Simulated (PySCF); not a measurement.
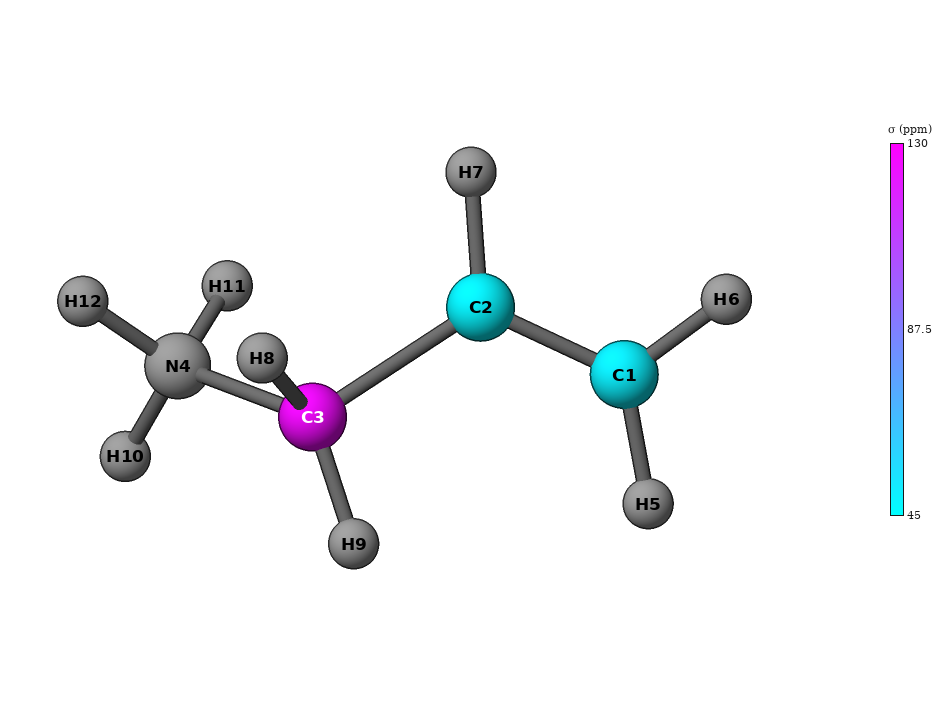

Atoms are coloured by their isotropic NMR shieldings (C only, the others grey). The species has charge +1 and is a spin singlet. Geometry: a frame of a GFN2-xTB molecular-dynamics simulation, not a minimum. Level of theory: GIAO PBE0/pcSseg-1 NMR shielding, non-relativistic, gas phase (PySCF 2.14.0).

List the isotropic NMR shieldings of the C atoms.

| atom | σ (ppm) |
| --- | --- |
| C1 | 49.8 |
| C2 | 48.4 |
| C3 | 126.0 |

Cost: the PBE0/pcSseg-1 NMR shielding run behind this (12 atoms in its input) took 4.8 s (wall time) on one thread of Arm Neoverse V2, with a peak memory of 0.52 GiB. The host was shared with other jobs, which can slow a run.
